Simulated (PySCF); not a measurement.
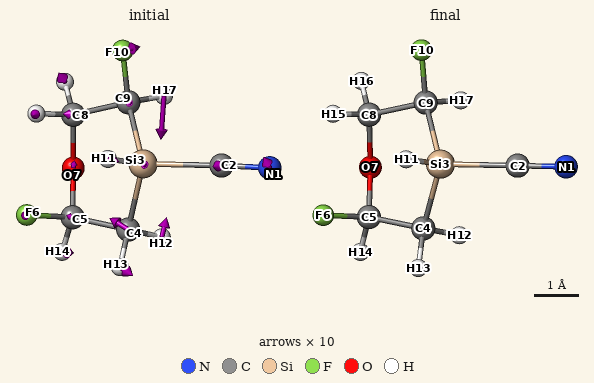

The structure of C₅H₇F₂NOSi before (left) and after (right) a relaxation, at one scale. The purple arrows give the displacements, magnified 10 times.

Style: ball-and-stick. Shown at a tilt.

The start comes from GFN2-xTB. Its atoms were then displaced at random by about 0.01 Å.

Theory: PBE0-D3(BJ)/def2-SVP geometry optimisation, gas phase in PySCF 2.14.0, density-fitted response routines. 

### What changed between the two?

The largest move after the best rigid fit is that of H17, 0.11 Å. Largest moves by element: H 0.11 Å, C 0.06 Å, F 0.05 Å, N 0.04 Å, Si 0.02 Å, O 0.02 Å. Among the contacts that change: C4–H13 1.047 → 1.100 Å, C4–C5 1.562 → 1.523 Å, C4–H12 1.073 → 1.102 Å, C2–Si3 1.876 → 1.857 Å. Bond angles that change, for instance: C5–C4–H13 106.0° → 109.8°, Si3–C4–H12 112.2° → 108.4°, Si3–C9–H17 112.6° → 109.2°. The energy falls by 3.81 kcal/mol in 11 geometry steps.

Run time: the PBE0-D3(BJ)/def2-SVP geometry optimisation behind this (17 atoms in its input) needed 2.2 min of wall time on one thread of Intel Xeon 6975P-C, with a peak memory of 0.77 GiB. The host was shared with other jobs.
